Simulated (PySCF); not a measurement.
SiF2: geometry relaxation

System: SiF2.
Method: RKS PBE0-D4/def2-TZVP, density fitting (PySCF 2.14.0).

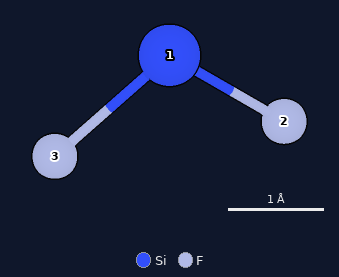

Fig. 1: The starting structure (ball-and-stick view, seen at a tilt; atoms are numbered from 1 in the order of the input).

The input
```python
import json, numpy as np
from pyscf import gto, scf, dft, mp, cc
EV, BOHR = 27.211386245988, 0.529177210903
mol = gto.M(atom="""
Si -1.254778 0.960262 1.095982
F -2.056982 0.507197 -0.261884
F -0.260621 2.094282 0.448988
""", basis="def2-tzvp", charge=0, spin=0, max_memory=8670, verbose=0)
def mean_field(mol, dm=None):
    mf = dft.RKS(mol, xc="pbe0").density_fit()
    mf.conv_tol = 1e-9; mf.grids.level = 4
    mf.kernel(dm0=dm)
    if not mf.converged: mf = mf.newton().run(mf.mo_coeff, mf.mo_occ)
    assert mf.converged
    return mf
def d4(mol):
    from pyscf.dispersion.dftd4 import DFTD4Dispersion
    real = gto.M(atom=[(mol.atom_pure_symbol(i), mol.atom_coord(i)) for i in range(3)], unit='B', charge=mol.charge, spin=None, basis='def2-svp', verbose=0)
    r = DFTD4Dispersion(real, xc="pbe0", atm=True).get_dispersion(grad=True); return r["energy"], r["gradient"]
def energy_and_gradient(mol, dm=None):
    mf = mean_field(mol, dm); e, g = d4(mol)
    return mf, (mf.e_tot + e) * EV, (mf.nuc_grad_method().kernel()[:3] + g) * EV / BOHR
out = {}
# rational-function steps on a BFGS-updated Hessian; the first Hessian (eV/A^2) comes from GFN2-xTB
H = np.load("h0.npy"); x = mol.atom_coords(unit="A").ravel(); dm = old = None; trust = 0.2; steps = []
for it in range(90):
    mol.set_geom_(x.reshape(-1, 3), unit="A"); mf, e, g = energy_and_gradient(mol, dm); g = g.ravel(); dm = mf.make_rdm1()
    print(f"relax step {it + 1}: E = {e:.6f} eV, largest force component {abs(g).max():.4f} eV/A", flush=True); steps.append([e, x.reshape(-1, 3).tolist(), (-g).reshape(-1, 3).tolist()])
    if abs(g).max() < 0.008: out['converged'] = True; break
    if old is not None:
        s, z = x - old[0], g - old[1]
        if s @ z > 1e-8: H = H + np.outer(z, z) / (s @ z) - np.outer(H @ s, H @ s) / (s @ H @ s)
        trust = max(0.03, trust / 2) if e > old[2] + 1e-4 else min(0.35, trust * 1.3)
    w, V = np.linalg.eigh(H); w = np.maximum(abs(w), 0.08); f = V.T @ g; M = np.diag(np.append(w, 0.0)); M[-1, :-1] = M[:-1, -1] = f
    dx = V @ (-f / (w - np.linalg.eigvalsh(M)[0])); big = np.linalg.norm(dx.reshape(-1, 3), axis=1).max(); dx *= min(1, trust / big)
    old = (x, g, e); x = x + dx
out.update(energy=e, forces=steps[-1][2], positions=steps[-1][1], steps=steps)
out['s2'] = mf.spin_square()[0]; out['nelec'] = mol.nelec
print(f"Total energy {out['energy']:.6f} eV, <S^2> {out['s2']:.4f}")
json.dump(out, open("out.json", "w"), default=float)
```

Machine: 4 threads of Intel Xeon @ 2.50GHz, 180 GiB of memory available, shared host.

Run as:
```bash
OMP_NUM_THREADS=4 python run.py
```

Output
```
relax step 1: E = -13307.987336 eV, largest force component 1.4754 eV/A
relax step 2: E = -13308.030727 eV, largest force component 0.4340 eV/A
relax step 3: E = -13308.035168 eV, largest force component 0.0402 eV/A
relax step 4: E = -13308.035322 eV, largest force component 0.0188 eV/A
relax step 5: E = -13308.035336 eV, largest force component 0.0058 eV/A
```

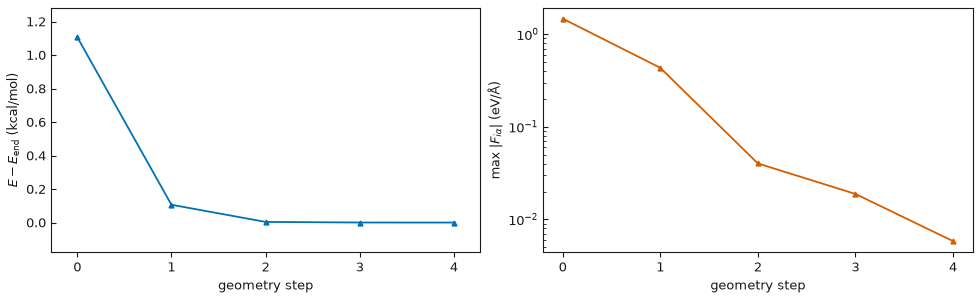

Fig. 2: Progress of the relaxation, step by step (the first geometry is step 0 here and step 1 in the log).

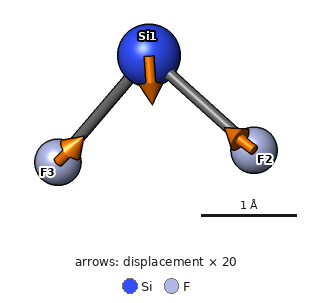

Fig. 3: The starting structure with the displacements as orange arrows, magnified 20 times (ball-and-stick view, seen at a tilt). The two geometries are laid on each other by the best rigid fit. The largest move after the best rigid fit is that of Si1, 0.027 Å. Largest moves by element: Si 0.027 Å, F 0.023 Å. Among the contacts that change: Si1–F2 1.641 → 1.601 Å. The energy falls by 1.11 kcal/mol in 4 geometry steps. Largest force component: 1.5 eV/Å at the start, 0.0058 eV/Å at the end. (Atoms are counted from 1 in the order of the input.)

```
Total energy -13308.035336 eV, <S^2> 0.0000
```

Trajectory as extended XYZ (Å, eV, eV/Å), 5 frames, from step=1 to step=5
```
3
Properties=species:S:1:pos:R:3:forces:R:3 step=1 energy=-13307.98734
Si   -1.2548    0.9603    1.0960    0.1426   0.5025  -1.4754
F    -2.0570    0.5072   -0.2619    0.5348   0.2842   0.9775
F    -0.2606    2.0943    0.4490   -0.6746  -0.7846   0.4988
3
Properties=species:S:1:pos:R:3:forces:R:3 step=2 energy=-13308.03073
Si   -1.2473    0.9742    1.0691   -0.0418  -0.1470   0.4340
F    -2.0335    0.5235   -0.2372   -0.2111  -0.1313  -0.3084
F    -0.2774    2.0742    0.4551    0.2549   0.2807  -0.1260
3
Properties=species:S:1:pos:R:3:forces:R:3 step=3 energy=-13308.03517
Si   -1.2408    0.9849    1.0717    0.0010   0.0078  -0.0288
F    -2.0372    0.5193   -0.2392    0.0402   0.0324   0.0308
F    -0.2588    2.0903    0.4530   -0.0397  -0.0380  -0.0030
3
Properties=species:S:1:pos:R:3:forces:R:3 step=4 energy=-13308.03532
Si   -1.2341    0.9896    1.0691    0.0050   0.0095  -0.0188
F    -2.0290    0.5342   -0.2446   -0.0011  -0.0031   0.0079
F    -0.2560    2.0961    0.4490   -0.0018  -0.0043   0.0103
3
Properties=species:S:1:pos:R:3:forces:R:3 step=5 energy=-13308.03534
Si   -1.2260    0.9978    1.0659   -0.0008  -0.0020   0.0047
F    -2.0220    0.5413   -0.2464   -0.0026  -0.0017  -0.0037
F    -0.2488    2.1048    0.4467    0.0054   0.0058  -0.0017
```

Summary

```json
{"quantity": "outcome", "value": "converged"}
{"quantity": "total energy", "value": "−13308.0353 eV"}
{"quantity": "largest force (length of the vector) at the end", "value": "0.008 eV/Å"}
{"quantity": "wall time", "value": "29 s (CPU time 94 s)"}
{"quantity": "peak memory", "value": "0.96 GiB"}
```
